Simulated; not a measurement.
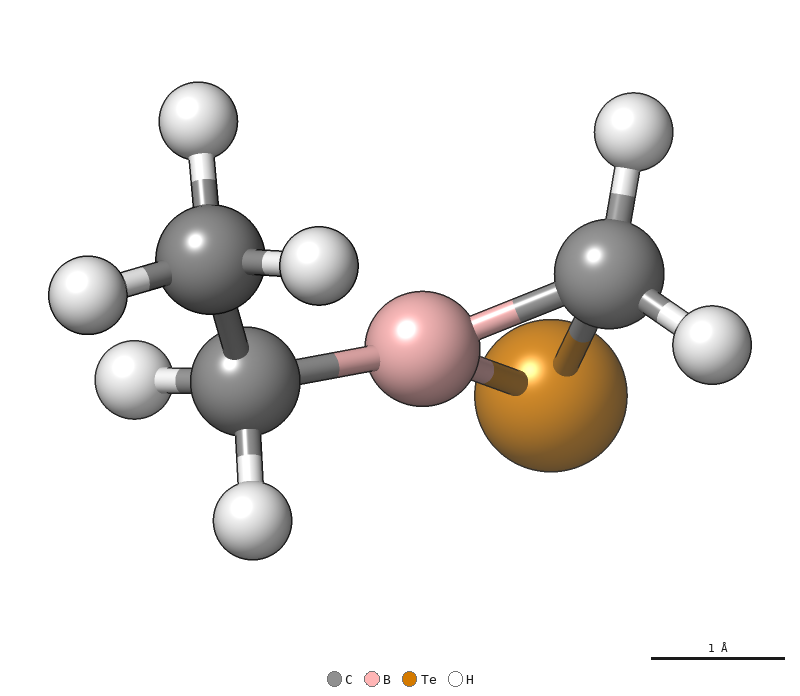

Starting geometry of the run.

Input file:

```yaml
crystal:
  periodic: [false, false, false]
  atoms:
    - {symbol: C, position_ang: [-1.563840, -0.573626, -0.009815]}
    - {symbol: C, position_ang: [-0.329030, -0.429640, -0.897200]}
    - {symbol: B, position_ang: [0.849430, 0.344582, -0.262303]}
    - {symbol: C, position_ang: [1.495424, 0.771004, 1.046494]}
    - {symbol: Te, position_ang: [2.615607, 1.402540, -0.769510]}
    - {symbol: H, position_ang: [-2.007294, 0.400077, 0.210302]}
    - {symbol: H, position_ang: [-1.313046, -1.041435, 0.944654]}
    - {symbol: H, position_ang: [-2.331226, -1.184045, -0.491480]}
    - {symbol: H, position_ang: [-0.585476, -0.000533, -1.870334]}
    - {symbol: H, position_ang: [0.080388, -1.423848, -1.134405]}
    - {symbol: H, position_ang: [1.110989, 1.614147, 1.613560]}
    - {symbol: H, position_ang: [2.055172, 0.065378, 1.654136]}
basis:
  gaussian: {orbitals: def2-SVP}
hamiltonian: {xc: {name: BLYP}, dispersion: d3bjatm}
md: {timestep: 0.5 fs, n_steps: 30, ensemble: nvt_nose_hoover, temperature: 300, initial_velocities: maxwell_boltzmann, seed: 619}
```

It was started with:

```sh
dft run in.yaml --threads 4 --pin off --events-out ev --progress --plain --max-ram 10444MiB
```

What the program printed (its end):

```
mean field -11187.57974386 eV, -411.1359723728 hartree, gradient 1.4e-5 eV, S^2 0.000000; 1 other end points of the search recorded, 0 dependent functions left out
the calculation of the forces begins
reference -11187.58007770 eV, -411.1359846412 hartree; 27, 27 occupied and 90, 90 virtual orbitals, 1354 factors
md step    30: t =    15.00 fs  T =   265.6 K  F+E_penalty+E_count = -11188.16570732 eV  E_kin = 0.343306 eV  conserved = -11187.82420979 eV  (31 SCF iters)
Total energy: -11188.16604116 eV, -411.1575184014 hartree
Atom 0 at    -1.611079    -0.596180    -0.023121 Å, force    -0.709987    -0.621754    -1.031212 eV/Å
Atom 1 at    -0.325643    -0.413922    -0.875805 Å, force     0.742948    -0.738016     0.848029 eV/Å
Atom 2 at     0.811935     0.403110    -0.206175 Å, force    -0.357709    -0.170971    -0.741494 eV/Å
Atom 3 at     1.475330     0.715057     1.102759 Å, force     0.436298    -0.649155     0.447882 eV/Å
Atom 4 at     2.624894     1.407040    -0.781216 Å, force     0.161715     0.190084     0.072624 eV/Å
Atom 5 at    -2.170545     0.367638     0.055638 Å, force     0.188508    -0.198973     0.075109 eV/Å
Atom 6 at    -1.386863    -0.965796     0.999949 Å, force    -0.057771     0.029110    -0.129887 eV/Å
Atom 7 at    -2.326601    -1.331750    -0.548137 Å, force     0.683226     0.654158     0.709700 eV/Å
Atom 8 at    -0.508949    -0.136135    -1.913542 Å, force    -0.237888     0.240917    -0.493573 eV/Å
Atom 9 at     0.284285    -1.388360    -0.964167 Å, force    -0.720791     0.410011     0.070885 eV/Å
Atom 10 at     1.100421     1.515821     1.733354 Å, force    -0.030826     0.554029     0.343761 eV/Å
Atom 11 at     2.006162    -0.080834     1.676461 Å, force    -0.097724     0.300560    -0.171825 eV/Å
Dipole moment:    -0.261432    -0.192671     0.121455 e Å
```

The calculation finished and met its thresholds.

Run time: the run behind this (12 atoms in its input) took 39 s (wall time) on 4 threads of Arm Neoverse V2. The host was shared, so the time is rough. The program was a development build.
